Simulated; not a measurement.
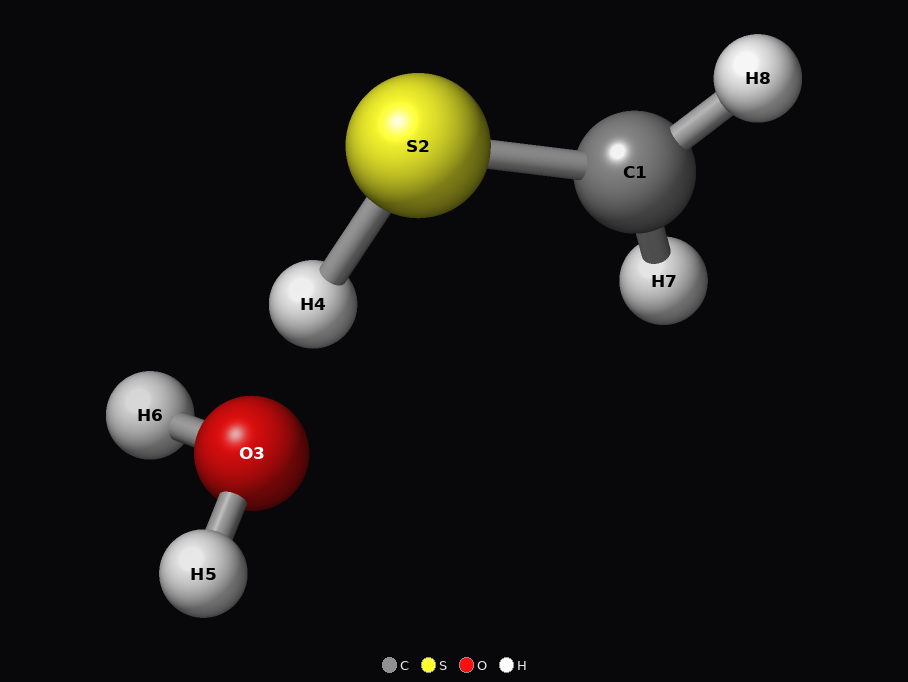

The atoms are numbered. Charge +1, singlet. The geometry was computed by an optimisation with PBE-D4/def2-SVP. No frequency run is at hand to confirm it as a minimum.

What are the angles S2–C1–H7, S2–C1–H8, H7–C1–H8, C1–S2–H4, H5–O3–H6?

```csv
angle,degrees
S2–C1–H7,122.5
S2–C1–H8,119.0
H7–C1–H8,118.5
C1–S2–H4,96.6
H5–O3–H6,106.2
```

Run time: the calculation behind this (8 atoms in its input) took 41 s of wall time on 2 threads of Arm Neoverse V1. The host was shared, so the time is rough. The program was a development build.
